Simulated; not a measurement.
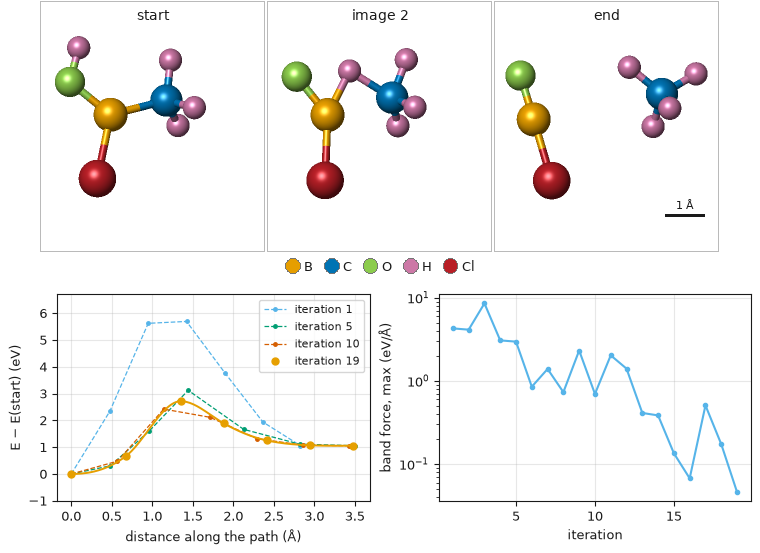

NEB run on CH$_{4}$BClO. Images are numbered from 0 (start) to 6 (end). The plot follows the band through its iterations. Style: ball-and-stick. Shown at a tilt.

These are results of an electronic-structure code, RKS PBE0-D4/def2-SVP, not measurements. Settings: 5 movable images; climbing image.

How did the profile develop, and is the result final?

Answer. The run is converged, with reservations. The band converged in 19 iterations. The largest component of the band force went from 4.3 to 0.046 eV/Å. The climbing image converged on the top of the path. Its curvatures weren't checked. The largest force component is 0.20 eV/Å at the start and 0.22 eV/Å at the end; unless such forces sit on atoms held in place, that end is no minimum, and the barrier measured from it can be far off. The first iteration put the highest image at 5.69 eV. Forward barrier 2.72 eV, backward barrier 1.66 eV, with image 2 at the top; the reaction energy is +1.06 eV.

The run took 100 s on 2 threads of Intel Xeon 6975P-C, with other jobs on the host.
